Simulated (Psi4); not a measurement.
**CCSD/def2-SVPD run of HNO3 (nitric acid)**

What is the energy change on altering one bond length of HNO3 (nitric acid) at CCSD/def2-SVPD? 

The calculation is run with Psi4 1.11.

1 further run of the same task is left out (set aside as unsound or not needed).

### Step 1. The structure to begin with

The species is HNO3 (5 atoms), meant as a singlet with charge 0. As SMILES, `O=[N+]([O-])O`. Geometry: relaxed at PBE0-D4/def2-TZVP. This is one conformer, not always the lowest.

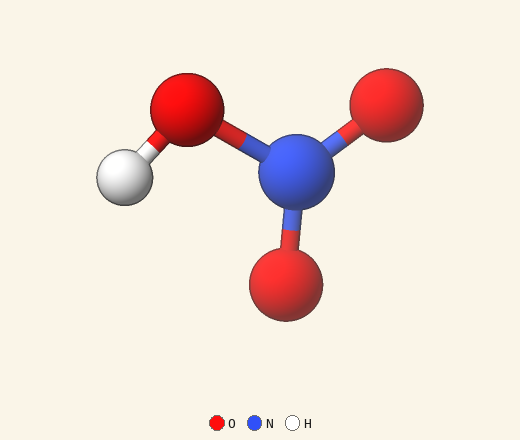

The structure, seen from a chosen angle (oxygen red, nitrogen blue, hydrogen white).

### Step 2. The energy at CCSD/def2-SVPD

Input file hno3.xyz:

```xyz
5
HNO3
O      1.317870    -0.315800     0.746500
N      0.253090    -0.279730     0.226190
O     -0.596440    -1.123960     0.141450
O     -0.044080     0.932950    -0.373960
H     -0.930440     0.786540    -0.740170
```

Input file run.py:

```python
import numpy as np
from ase.calculators.psi4 import Psi4
from ase.io import read

atoms = read('hno3.xyz')
calc = Psi4(atoms=atoms, method='ccsd', basis='def2-SVPD', memory='2200MB', num_threads=1, charge=0, multiplicity=1, label='calc')
calc.psi4.set_options({'puream': True, 'e_convergence': 1e-09, 'd_convergence': 1e-08, 'scf_type': 'pk', 'num_frozen_docc': 4})
atoms.calc = calc

print(f'energy: {atoms.get_potential_energy():.6f} eV')
```

Launch:

```
$ python run.py
```

calc.dat:

```text
[...]
  Running in c1 symmetry.
[...]
  Nuclear repulsion =  127.635963317852969
[...]
  Multiplicity = 1
[...]
  Nalpha       = 16
  Nbeta        = 16
[...]
    Number of basis functions: 97
[...]
   @RHF iter   1:  -279.00931260261837   -1.75658e-01   8.16222e-03 DIIS/ADIIS
[...]
   @RHF iter  14:  -279.24363952340269   -7.44649e-12   5.26940e-09 DIIS
[...]
    Orbital Energies [Eh]
    ---------------------
    Doubly Occupied:
       1A    -20.695220     2A    -20.650614     3A    -20.646100
       4A    -15.948342     5A     -1.696682     6A     -1.471390
       7A     -1.441694     8A     -0.955168     9A     -0.835534
      10A     -0.810853    11A     -0.795134    12A     -0.709425
      13A     -0.592974    14A     -0.560755    15A     -0.538952
      16A     -0.506437
[...]
  @RHF Final Energy:  -279.24363952340269
   => Energetics <=
    Nuclear Repulsion Energy =            127.6359633178529691
    One-Electron Energy =                -636.0486526699226033
    Two-Electron Energy =                 229.1690498286669140
    Total Energy =                       -279.2436395234026918
[...]
 Multipole Moments:
 ------------------------------------------------------------------------------------
     Multipole            Electronic (a.u.)      Nuclear  (a.u.)        Total (a.u.)
 ------------------------------------------------------------------------------------
 L = 1.  Multiply by 2.5417464519 to convert [e a0] to [Debye]
 Dipole X            :          0.3507814           -1.0722097           -0.7214284
 Dipole Y            :         -0.3740875            0.9049172            0.5308297
 Dipole Z            :          0.3083533           -0.8523968           -0.5440435
 Magnitude           :                                                    1.0479611
[...]
      * MP2 total energy                      = -280.013881837894303
[...]
      * CCSD total energy                     = -280.009145939578048
```

The script printed:

```text
energy: -7619.436961 eV
```

Run time: 23 s. Hardware: 1 thread of Intel Xeon 6975P-C (Granite Rapids), shared host; peak memory 0.84 GiB.

### Step 3. The distorted shape

Input file hno3.xyz:

```xyz
5
HNO3
O      1.997491     0.359581     0.814292
N      0.932711     0.395651     0.293982
O     -0.596440    -1.123960     0.141450
O      0.635541     1.608331    -0.306168
H     -0.250819     1.461921    -0.672378
```

Input file run.py:

```python
import psi4

psi4.set_memory('2200 MB')
psi4.set_num_threads(1)
psi4.core.set_output_file('output.dat', False)

with open('hno3.xyz') as f:
    atoms = ''.join(f.readlines()[2:])
m = psi4.geometry('0 1\n' + atoms + 'symmetry c1\nno_reorient\nno_com')

psi4.set_options({
    'basis': 'def2-SVPD',
    'puream': True,
    'e_convergence': 1e-09,
    'd_convergence': 1e-08,
    'scf_type': 'pk',
    'num_frozen_docc': 4,
})

energy_value = psi4.energy("ccsd")
print('E =', round(energy_value, 9))
for k, v in sorted(psi4.core.scalar_variables().items()):
    print(f'{k:45s} {v:18.10f}')
```

Launch:

```
$ python run.py
```

output.dat:

```text
[...]
  Running in c1 symmetry.
[...]
  Nuclear repulsion =  107.356647929941602
[...]
  Multiplicity = 1
[...]
  Nalpha       = 16
  Nbeta        = 16
[...]
    Number of basis functions: 97
[...]
   @RHF iter   1:  -278.28039763789337   -6.38410e-01   1.11656e-02 ADIIS/DIIS
[...]
   @RHF iter  20:  -279.09981747126920   -2.78533e-12   4.20486e-09 DIIS
[...]
    Orbital Energies [Eh]
    ---------------------
    Doubly Occupied:
       1A    -20.689616     2A    -20.686461     3A    -20.679369
       4A    -15.838322     5A     -1.615874     6A     -1.430123
       7A     -1.226906     8A     -0.964887     9A     -0.820811
      10A     -0.762414    11A     -0.716425    12A     -0.653205
      13A     -0.564758    14A     -0.564434    15A     -0.554712
      16A     -0.492215
[...]
  @RHF Final Energy:  -279.09981747126920
   => Energetics <=
    Nuclear Repulsion Energy =            107.3566479299416017
    One-Electron Energy =                -596.3918636303901621
    Two-Electron Energy =                 209.9353982291793841
    Total Energy =                       -279.0998174712692048
[...]
 Multipole Moments:
 ------------------------------------------------------------------------------------
     Multipole            Electronic (a.u.)      Nuclear  (a.u.)        Total (a.u.)
 ------------------------------------------------------------------------------------
 L = 1.  Multiply by 2.5417464519 to convert [e a0] to [Debye]
 Dipole X            :        -43.2433477           42.6528081           -0.5905396
 Dipole Y            :        -20.3822640           20.7550397            0.3727756
 Dipole Z            :        -12.8602901           12.4383437           -0.4219465
 Magnitude           :                                                    0.8159274
[...]
      * MP2 total energy                      = -279.811906376623597
[...]
      * CCSD total energy                     = -279.846387967319345
```

On the terminal:

```text
E = -279.846387967
CC D1 DIAGNOSTIC                                    0.1380605930
CC D2 DIAGNOSTIC                                    0.2454673061
CC NEW D1 DIAGNOSTIC                                0.1380605930
CC T1 DIAGNOSTIC                                    0.0350719395
CCSD CORRELATION ENERGY                            -0.7465704960
CCSD DOUBLES ENERGY                                -0.7465704960
CCSD ITERATIONS                                    42.0000000000
CCSD OPPOSITE-SPIN CORRELATION ENERGY              -0.5810408512
CCSD SAME-SPIN CORRELATION ENERGY                  -0.1655296448
CCSD SINGLES ENERGY                                 0.0000000000
CCSD TOTAL ENERGY                                -279.8463879673
CURRENT CORRELATION ENERGY                         -0.7465704960
CURRENT ENERGY                                   -279.8463879673
CURRENT REFERENCE ENERGY                         -279.0998174713
DD SOLVATION ENERGY                                 0.0000000000
HF KINETIC ENERGY                                 278.0711408425
HF POTENTIAL ENERGY                              -557.1709583137
HF TOTAL ENERGY                                  -279.0998174713
HF VIRIAL RATIO                                     2.0036993290
MP2 CORRELATION ENERGY                             -0.7120889054
MP2 DOUBLES ENERGY                                 -0.7120889054
MP2 OPPOSITE-SPIN CORRELATION ENERGY               -0.5262281198
MP2 SAME-SPIN CORRELATION ENERGY                   -0.1858607855
MP2 SINGLES ENERGY                                 -0.0000000000
MP2 TOTAL ENERGY                                 -279.8119063766
NUCLEAR REPULSION ENERGY                          107.3566479299
ONE-ELECTRON ENERGY                              -596.3918636304
PCM POLARIZATION ENERGY                             0.0000000000
PE ENERGY                                           0.0000000000
SCF ITERATION ENERGY                             -279.0998174713
SCF ITERATIONS                                     20.0000000000
SCF TOTAL ENERGY                                 -279.0998174713
TWO-ELECTRON ENERGY                               209.9353982292
```

Wall time 45 s (1 thread of Intel Xeon 6975P-C (Granite Rapids), shared host); peak memory 0.83 GiB.

### Step 4. Results

At CCSD/def2-SVPD, 4 core orbitals frozen:

| quantity | value |
| --- | --- |
| first shape: total energy | -280.00915 Eh |
| first shape: HOMO energy (Hartree–Fock orbitals) | -13.78 eV |
| first shape: LUMO energy (Hartree–Fock orbitals) | 2.03 eV |
| first shape: HOMO–LUMO gap (Hartree–Fock orbitals) | 15.81 eV |
| first shape: correlation energy (4 core orbitals frozen) | -765.5 mEh |
| first shape: T1 diagnostic | 0.019 |
| distorted shape: total energy | -279.84639 Eh |
| distorted shape: HOMO energy (Hartree–Fock orbitals) | -13.39 eV |
| distorted shape: LUMO energy (Hartree–Fock orbitals) | 0.45 eV |
| distorted shape: HOMO–LUMO gap (Hartree–Fock orbitals) | 13.84 eV |
| distorted shape: correlation energy (4 core orbitals frozen) | -746.6 mEh |
| distorted shape: T1 diagnostic | 0.035 |
| energy change with the N2–O3 bond stretched from 1.201 to 2.161 Å | 4.429 eV |

With the N2–O3 bond stretched from 1.201 to 2.161 Å the energy rises by 4.43 eV (102 kcal/mol). The first shape isn't relaxed at this level, so the change isn't measured from a minimum. A restricted reference can't describe the breaking bond well at this length. The T1 diagnostic (distorted shape) of 0.035 is above the customary mark for such species, so a single reference may not serve.
